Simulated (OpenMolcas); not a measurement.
# BNH4 (SMILES BN) at 6 levels

Wanted: a comparison of 6 runs (B2PLYP/STO-3G, UPBE/STO-3G, r2SCAN/STO-3G, MP2/STO-3G, CISD/STO-3G, CCSD(T)/STO-3G) of BNH4. 

The results are computed with OpenMolcas 26.06.

**1. The system as given**

BNH4: 6 atoms, total charge 0, spin state singlet. SMILES: `BN`. The N2–H5 distance was set to 1.760 Å, away from the relaxed value. At this shape a bond of the SMILES string is far longer than usual.

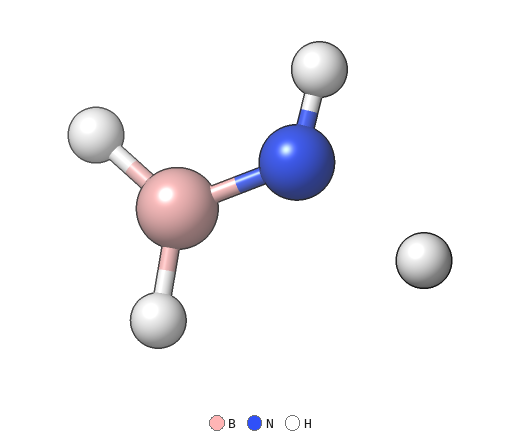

The structure, seen from a chosen angle (boron pink, nitrogen blue, hydrogen white).

**2. A single-point energy at B2PLYP/STO-3G (run 1)**

Contents of test.inp:

```
>>> EXPORT MOLCAS_PRINT=2
&GATEWAY
BASLIB=$CurrDir
COORD
6
angstrom
B        0.072581      -1.156840       0.523117
N        0.346881       0.200160       0.559517
H        0.426581      -1.845240       1.436217
H       -0.511219      -1.605940      -0.420483
H       -0.121600       1.313700      -0.720800
H        0.832781       0.644160       1.320017
BASIS=STO-3G
GROUP=NoSym
&SEWARD
GRIDINPUT
Grid=UltraFine
End of Grid
&SCF
KSDFT=B2PLYP_SCF
THRESHOLDS=1e-10 1e-07 1e-07 1e-05
PRORBITALS=1 1
&MBPT2
FROZEN=2
```

The basis set STO-3G is read from a file made from the Basis Set Exchange's data (not shown).

Run with:

```bash
$ export MOLCAS_MEM=1860
$ pymolcas test.inp > test.log
```

The program printed:

```text
--- Start Module: gateway ---
[...]
--- Stop Module: gateway /rc=_RC_ALL_IS_WELL_ ---
[...]
      Basis functions           14
[...]
--- Start Module: scf ---
[...]
       Convergence after  11 Iterations
[...]
::    Total KS-DFT energy                             -80.6356983107
[...]
      Total spin, S                                     0.0000000000
[...]
      Total electronic charge=   16.000000
      Total            charge=   -0.000000
[...]
      Dipole Moment (debye):
      Origin of the operator (angstrom)=    0.2165   -0.3938    0.5241
                   X=  3.8912E-01               Y=  1.9960E+00               Z=  2.7009E-02           Total=  2.0337E+00
      Quadrupole Moment (debye*angstrom):
[...]
--- Stop Module: scf /rc=_RC_ALL_IS_WELL_ ---
[...]
--- Start Module: mbpt2 ---
[...]
 ###    WARNING: MP2 implementation intended for RHF references only         ###
 ###############################################################################
MBPT2 WARNING: Reference function according to RunFile:KS-DFT
I'll assume you know what you're doing and continue
WARNING!
Default frozen orbitals as non valence orbitals is overwritten by user input.
Default values:   2
[...]
       Reference weight ( Cref**2 )         =        0.87031
::    Total MBPT2 energy                              -80.8192239578
[...]
      Total MBPT2 calculations                           0.03      0.03
--- Stop Module: mbpt2 /rc=_RC_ALL_IS_WELL_ ---
[...]
```

It took 3.6 s on 1 thread of Arm Neoverse V2, shared host; peak memory 0.37 GiB.

**3. The energy at UPBE/STO-3G (run 2)**

Contents of test.input:

```
>>> EXPORT MOLCAS_PRINT=2
&GATEWAY
BasLib
$CurrDir
Coord
6
angstrom
B        0.072581      -1.156840       0.523117
N        0.346881       0.200160       0.559517
H        0.426581      -1.845240       1.436217
H       -0.511219      -1.605940      -0.420483
H       -0.121600       1.313700      -0.720800
H        0.832781       0.644160       1.320017
Basis
STO-3G
Group
NoSym
&SEWARD
GridInput
Grid=UltraFine
End of Grid
&SCF
UHF
KSDFT
PBE
Thresholds
1e-10 1e-07 1e-07 1e-05
Scramble
0.25
PrOrbitals
1 1
```

The basis set STO-3G is read from a file made from the Basis Set Exchange's data (not shown).

Run with:

```bash
$ export MOLCAS_MEM=1860
$ pymolcas test.input > test.log
```

The program printed:

```text
--- Start Module: gateway ---
[...]
--- Stop Module: gateway /rc=_RC_ALL_IS_WELL_ ---
--- Start Module: seward ---
[...]
      Basis functions           14
--- Stop Module: seward /rc=_RC_ALL_IS_WELL_ ---
--- Start Module: scf ---
[...]
       Convergence after  18 Iterations
[...]
::    Total KS-DFT energy                             -80.7271916589
[...]
      Total spin, S                                    -0.0000000000
[...]
      Total electronic charge=   16.000000
      Total            charge=   -0.000000
[...]
      Dipole Moment (debye):
      Origin of the operator (angstrom)=    0.2165   -0.3938    0.5241
                   X=  4.7425E-01               Y=  2.1019E+00               Z=  1.5017E-01           Total=  2.1599E+00
      Quadrupole Moment (debye*angstrom):
[...]
--- Stop Module: scf /rc=_RC_ALL_IS_WELL_ ---
[...]
```

Wall time 6.9 s (1 thread of Arm Neoverse V2, shared host); peak memory 0.37 GiB.

Runs 3 to 5 aren't shown in full; the table further down has their settings and results.

**4. A single-point energy at CCSD(T)/STO-3G (run 6)**

Contents of test.input:

```
* BH4N CCSD(T)
>>> EXPORT MOLCAS_PRINT=2

&GATEWAY
  BASLIB=$CurrDir
  COORD
  6
  angstrom
  B        0.072581      -1.156840       0.523117
  N        0.346881       0.200160       0.559517
  H        0.426581      -1.845240       1.436217
  H       -0.511219      -1.605940      -0.420483
  H       -0.121600       1.313700      -0.720800
  H        0.832781       0.644160       1.320017
  BASIS=STO-3G
  GROUP=NoSym

&SEWARD

&SCF
  THRESHOLDS=1e-10 1e-07 1e-07 1e-05
  PRORBITALS=1 1

&RASSCF
  FILEORB=$Project.ScfOrb
  SPIN=1
  NACTEL=0 0 0
  INACTIVE=8
  RAS2=0
  OUTORBITALS=Canonical
  ORBLISTING=Nothing

&MOTRA
  JOBIPH
  FROZEN=2

&CCSDT
  CCT
  TRIPLES=2
  ITERATIONS=80
  ACCURACY=1e-08
  EXTRAPOLATION=5 4
```

The basis set STO-3G is read from a file made from the Basis Set Exchange's data (not shown).

Run with:

```bash
$ export MOLCAS_MEM=1860
$ pymolcas test.input > test.log
```

The program printed:

```text
--- Start Module: gateway ---
[...]
--- Stop Module: gateway /rc=_RC_ALL_IS_WELL_ ---
[...]
      Basis functions           14
[...]
       Convergence after  11 Iterations
[...]
::    Total SCF energy                                -80.2554457688
[...]
      Total spin, S                                     0.0000000000
[...]
      Number of active orbitals                  0
[...]
      Spin quantum number                      0.0
[...]
      Active orbitals                            0
[...]
      Number of CSFs                             1
[...]
      Number of root(s) required                 1
[...]
      Convergence after  4 iterations
[...]
      Natural orbitals and occupation numbers for root  1
      ************************************************************************************************************************
      *                                                    Final results                                                     *
      ************************************************************************************************************************
[...]
::    RASSCF root number  1 Total energy:    -80.25544577
[...]
      Total electronic charge=   16.000000
      Total            charge=   -0.000000
[...]
      Dipole Moment (debye):
      Origin of the operator (angstrom)=    0.2165   -0.3938    0.5241
                   X=  3.1962E-01               Y=  1.8223E+00               Z= -4.2567E-02           Total=  1.8506E+00
      Quadrupole Moment (debye*angstrom):
[...]
--- Start Module: motra ---
[...]
      *** WARNING: Default frozen orbitals is overwritten by user input.
      *** Default values:   2
[...]
--- Stop Module: motra /rc=_RC_ALL_IS_WELL_ ---
--- Start Module: ccsdt ---
[...]
      Convergence after                    17  Iterations
      Total energy (diff) :     -80.44129764      -0.00000001
[...]
 METHOD                       : CCSD+T(CCSD)+<T3(1)WT1> = CCSD(T)
[...]
       CCSD     =       -80.4412976361480
[...]
--- Stop Module: ccsdt /rc=_RC_ALL_IS_WELL_ ---
[...]
```

Wall time 1.8 s (1 thread of Arm Neoverse V2, shared host); peak memory 0.37 GiB.

**5. Overview of the runs**

```csv
run,level,frozen core orbitals,scramble,energy (Eh),dipole moment (D) of the reference,HOMO energy (eV),LUMO energy (eV),wall time
1,B2PLYP/STO-3G,2,–,-80.685250,2.03,-7.47,1.75,3.6 s
2,UPBE/STO-3G,–,0.25,-80.727192,2.16,-4.67,-1.18,6.9 s
3,r2SCAN/STO-3G,–,–,-80.788760,2.09,-4.94,-1.06,5.4 s
4,MP2/STO-3G,2,–,-80.390005,1.85,-9.59,4.83,1.4 s
5,CISD/STO-3G,2,–,-80.424962,1.85,-9.59,4.83,1.4 s
6,CCSD(T)/STO-3G,2,–,-80.445498,1.85,-9.59,4.83,1.8 s
```

**6. Outcome**

```
                                          quantity         value
                               run 6: total energy  -80.44550 Eh
         run 6: dipole moment (mean-field density)        1.85 D
        run 6: HOMO energy (Hartree–Fock orbitals)      -9.59 eV
        run 6: LUMO energy (Hartree–Fock orbitals)       4.83 eV
      run 6: HOMO–LUMO gap (Hartree–Fock orbitals)      14.42 eV
run 6: correlation energy (2 core orbitals frozen)    -190.1 mEh
                             run 6: (T) correction     -4.20 mEh
```

Over runs 1, 2, 3 the dipole moment (its size) runs from 2.03 D (B2PLYP/STO-3G) to 2.16 D (UPBE/STO-3G). A double hybrid's value is that of its SCF part. Over runs 1, 2, 3 the HOMO–LUMO gap runs from 3.49 eV (UPBE/STO-3G) to 9.22 eV (B2PLYP/STO-3G). For B2PLYP the log adds the whole second-order term; the table takes 0.27 of it, as the functional is defined. Totals of different functionals can't be ranked against each other. In runs 1, 2, 3, 4, 5, 6 the basis is minimal, so the values are rough. All runs together took 21 s, the longest 6.9 s.
